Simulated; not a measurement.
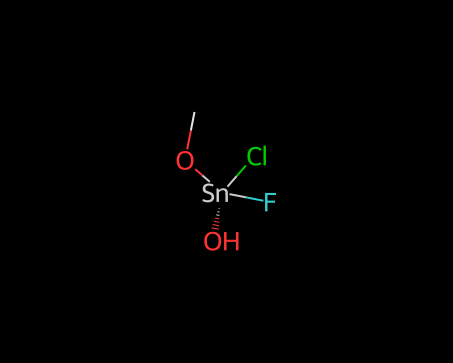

Skeletal drawing of a molecule.

**Write the SMILES.**

C[O][Sn@]([OH])([F])[Cl]

**Give the formula, hydrogens included.**

CH4ClFO2Sn.

**An optimisation with PBE0-D4/def2-TZVP gave a structure of which point group?**

C1.

The parts below concern this one geometry. Atoms keep their numbers from picture to picture. The computed structure is the end point of a PBE0-D4/def2-TZVP optimisation.

### Charges

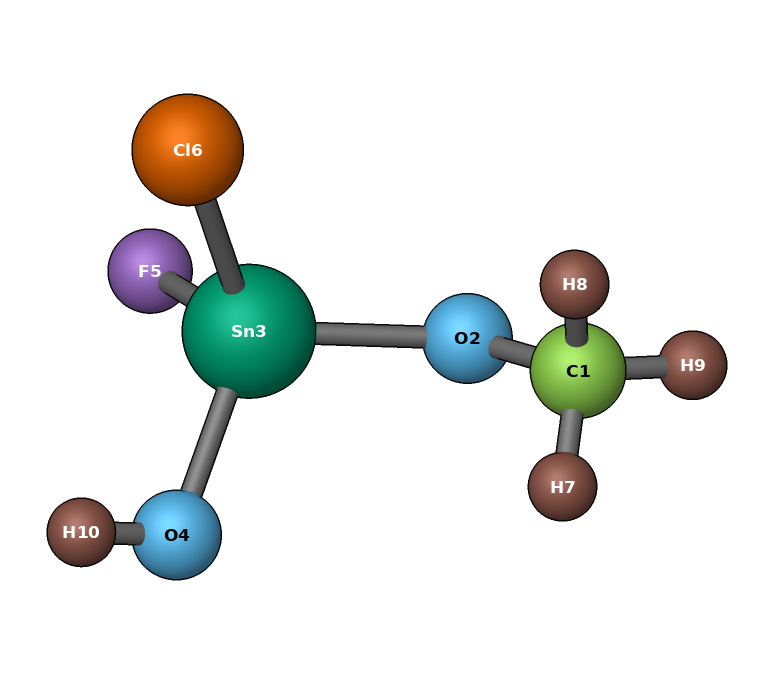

The questions are on Mulliken charges. Properties computed with RKS PBE0-D4/def2-TZVP, core potentials on Sn.

**Which atom carries the highest charge (most positive or least negative)?**

Sn3 (1.41 e).

**And the lowest?**

O4 (−0.64 e).

List the Mulliken charges.

```tsv
atom	value (e)
C1	−0.22
O2	−0.49
Sn3	1.41
O4	−0.64
F5	−0.45
Cl6	−0.33
H7	0.13
H8	0.13
H9	0.14
H10	0.33
```

### Levels of theory compared

Program: an electronic-structure code.

Tabulate vertical IP (eV) at these levels: B2PLYP (frozen core)/def2-TZVPP; B3LYP-D4/def2-TZVPP; CCSD(T)/CBS (MP2 limit from def2-TZVPP and def2-QZVPP plus CCSD(T) − MP2); PBE-D4/def2-TZVPP; PBE0-D4/def2-TZVPP; r2SCAN-D4/def2-TZVPP; ωB97M-V/def2-TZVPP; ωB97X-V/def2-TZVPP.

| level | vertical IP (eV) |
| --- | --- |
| B2PLYP (frozen core)/def2-TZVPP | 10.99 |
| B3LYP-D4/def2-TZVPP | 10.86 |
| CCSD(T)/CBS (MP2 limit from def2-TZVPP and def2-QZVPP plus CCSD(T) − MP2) | 11.25 |
| PBE-D4/def2-TZVPP | 10.33 |
| PBE0-D4/def2-TZVPP | 10.82 |
| r2SCAN-D4/def2-TZVPP | 10.56 |
| ωB97M-V/def2-TZVPP | 10.96 |
| ωB97X-V/def2-TZVPP | 10.98 |

### Vibrations

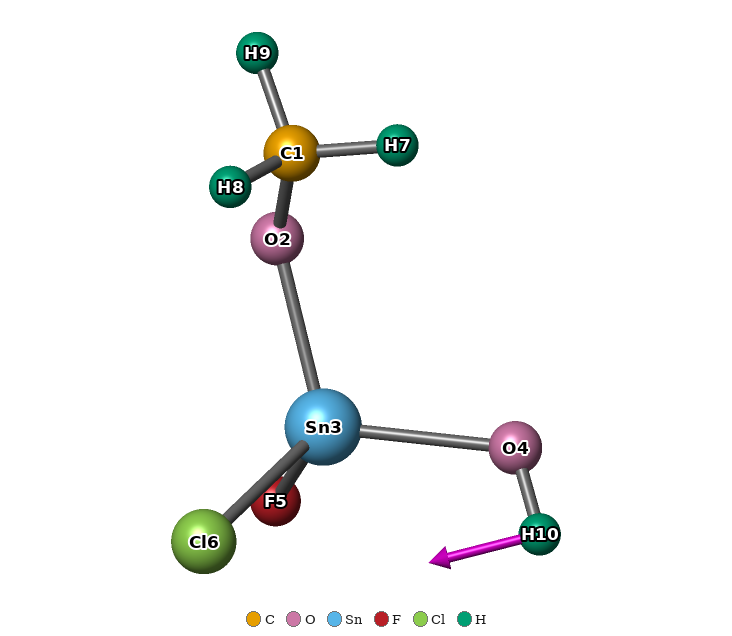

The arrows show one normal mode. Harmonic vibrations computed with RKS PBE0-D4/def2-TZVP, core potentials on Sn at a stationary point of the same level.

**Describe the motion.**

Mostly H–O–Sn bending.

**At what wavenumber does it lie?**

876 cm⁻¹; it is mode 14 of 24 counted from the lowest.

Mulliken values depend strongly on the basis set and can even reverse the polarity of a bond.

Timing: 16 of the runs behind this (inputs of 10 atoms) took 2.2 to 76 s of wall time each (median 6.8 s), on one NVIDIA H100 GPU, with 2 threads of AMD EPYC 7R13. Among them: wB97X-V/def2-TZVPP single point, 2.2 s; PBE-D4/def2-TZVPP single point, 3.3 s; B3LYP-D4/def2-TZVPP single point, 4.9 s; PBE-D4/def2-TZVPP, 8 s; PBE0-D4/def2-TZVPP, 9.6 s; PBE0-D4/def2-TZVP relaxation, 76 s. Launch command: `dft run in.yaml --threads 2 --pin off --events-out ev --progress --plain --max-ram 20480MiB --backend cuda --devices 0, --max-vram 18GiB`. This isn't a like-for-like benchmark. The hosts and some GPUs were shared with other jobs. The program was a development build.
